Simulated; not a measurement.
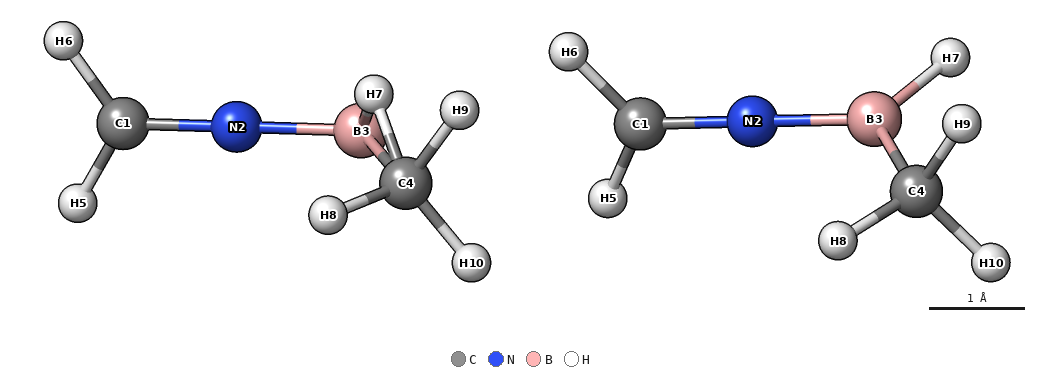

Two geometries of C2H6BN, drawn at one scale. One is the start of a relaxation, the other its converged end. A ball-and-stick model, seen from a free direction.

Theory: RKS PBE-D4/def2-SVP. Set-up: force threshold 0.03 eV/Å; at most 250 steps.

**Which one is relaxed?**

The right one is the relaxed one. The energy falls by 600.1 kJ/mol in 21 accepted moves (23 points after the start). The largest force component goes from 7.4 to 0.022 eV/Å. The line search rejected the trial steps at points 13, 22 of the run, counted from 0. The forces were under the threshold at step 21 (counted from 0), but the run went on from there. The largest move after the best rigid fit is that of H7, 1.57 Å. By element the largest moves are H 1.57 Å, B 0.33 Å, C 0.25 Å, N 0.19 Å. Some distances before and after: C4–H7 1.060 → 2.456 Å, B3–H7 1.110 → 1.224 Å, C1–H5 1.095 → 1.114 Å, C1–N2 1.240 → 1.257 Å. Bonds break, among them: C4–H7 (1.06 → 2.46 Å). Bond angles that change, for instance: C4–B3–H7 42.3° → 121.3°, N2–B3–H7 110.6° → 115.9°. The run took 31 s on 2 threads of Arm Neoverse V2, on a shared host.
